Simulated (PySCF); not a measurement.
# HF/STO-3G run of C2H5NO2 (SMILES N/C(O)=C\O)

Aim: the vertical ionisation energy of C2H5NO2 at HF/STO-3G, from 2 runs. 

Program for the calculation: PySCF 2.14.0.

2 further runs of the same task are left out: 2 set aside as unsound or not needed.

**1. The system as given**

C2H5NO2: 10 atoms, total charge 0, spin state singlet. As SMILES, `N/C(O)=C\O`. The coordinates come from a PBE0-D4/def2-TZVP relaxation. This is one conformer, not always the lowest.

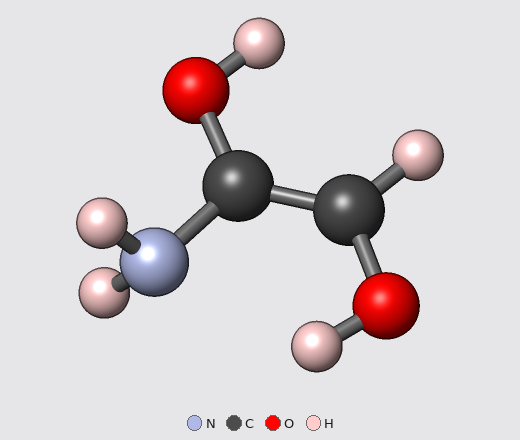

Viewed from a chosen angle; nitrogen light blue, carbon dark grey, oxygen red, hydrogen pink.

**2. The energy at HF/STO-3G**

The input, job.py:

```python
from pyscf import gto, scf

mol = gto.Mole()
mol.atom = '''
N        0.626700       1.158600       0.097800
C        0.030700      -0.020300      -0.380800
O        0.058900      -0.172600      -1.744700
C       -0.503100      -0.882600       0.482800
O       -0.503500      -0.683100       1.824900
H        0.167300       1.983300      -0.272900
H        1.606000       1.210300      -0.160600
H       -0.366300      -1.002700      -1.981800
H       -0.978200      -1.809000       0.183000
H       -0.055400       0.166900       1.955000
'''
mol.verbose = 3
mol.basis = 'sto-3g'
mol.max_memory = 1860
mol.charge = 0
mol.build()

mf = scf.RHF(mol)
mf.conv_tol = 1e-10
mf.kernel()
if not mf.converged:
    mf = mf.newton().run(mf.mo_coeff, mf.mo_occ)

etot = mf.e_tot
print('E(%s) = %.9f' % ('HF', etot))
```

On the command line:

```sh
OMP_NUM_THREADS=1 python job.py
```

Output:

```text
converged SCF energy = -279.070847418326
E(HF) = -279.070847418
```

Run time: 0.76 s. Hardware: 1 thread of Arm Neoverse V1, shared host; peak memory 0.099 GiB.

**3. The doublet cation at the same level**

The input, geometry.xyz:

```xyz
10

N      0.626700     1.158600     0.097800
C      0.030700    -0.020300    -0.380800
O      0.058900    -0.172600    -1.744700
C     -0.503100    -0.882600     0.482800
O     -0.503500    -0.683100     1.824900
H      0.167300     1.983300    -0.272900
H      1.606000     1.210300    -0.160600
H     -0.366300    -1.002700    -1.981800
H     -0.978200    -1.809000     0.183000
H     -0.055400     0.166900     1.955000
```

The input, job.py:

```python
from pyscf import gto, scf

molecule = gto.Mole()
molecule.atom = 'geometry.xyz'
molecule.basis = 'sto-3g'
molecule.charge = 1
molecule.verbose = 3
molecule.spin = 1
molecule.max_memory = 1860
molecule.build()

mf = scf.UHF(molecule)
mf.conv_tol = 1e-10
mf.kernel()
if not mf.converged:
    mf = mf.newton().run(mf.mo_coeff, mf.mo_occ)

etot = mf.e_tot
print(f'total energy: {etot:.8f} hartree')
```

On the command line:

```sh
OMP_NUM_THREADS=1 python job.py
```

Output:

```text
converged SCF energy = -278.873478162595  <S^2> = 0.78106905  2S+1 = 2.0308314
total energy: -278.87347816 hartree
```

Run time: 0.85 s. Hardware: 1 thread of Arm Neoverse V1, shared host; peak memory 0.1 GiB.

**4. Summary of results**

At HF/STO-3G:

| quantity | value |
| --- | --- |
| singlet C2H5NO2: total energy | -279.07085 Eh |
| singlet C2H5NO2: dipole moment | 1.40 D |
| singlet C2H5NO2: HOMO energy | -6.21 eV |
| singlet C2H5NO2: LUMO energy | 9.16 eV |
| singlet C2H5NO2: HOMO–LUMO gap | 15.37 eV |
| doublet cation: total energy | -278.87348 Eh |
| doublet cation: HOMO energy (highest over α and β) | -15.69 eV |
| doublet cation: LUMO energy (lowest over α and β) | -4.43 eV |
| doublet cation: ⟨S²⟩ | 0.781 |
| vertical ionisation energy (to the doublet cation) | 5.371 eV |

In words: Removing an electron at fixed nuclei costs 5.37 eV (124 kcal/mol). The negative HOMO energy of the first species, 6.21 eV, lies 0.84 eV above that difference. In a minimal basis such a difference can be off by several eV, whatever the method. Mulliken charges (singlet C2H5NO2) run from -0.43 on N1 to +0.23 on H10; they depend strongly on the basis. Mulliken charges (doublet cation) run from -0.43 on N1 to +0.35 on H10; they depend strongly on the basis.
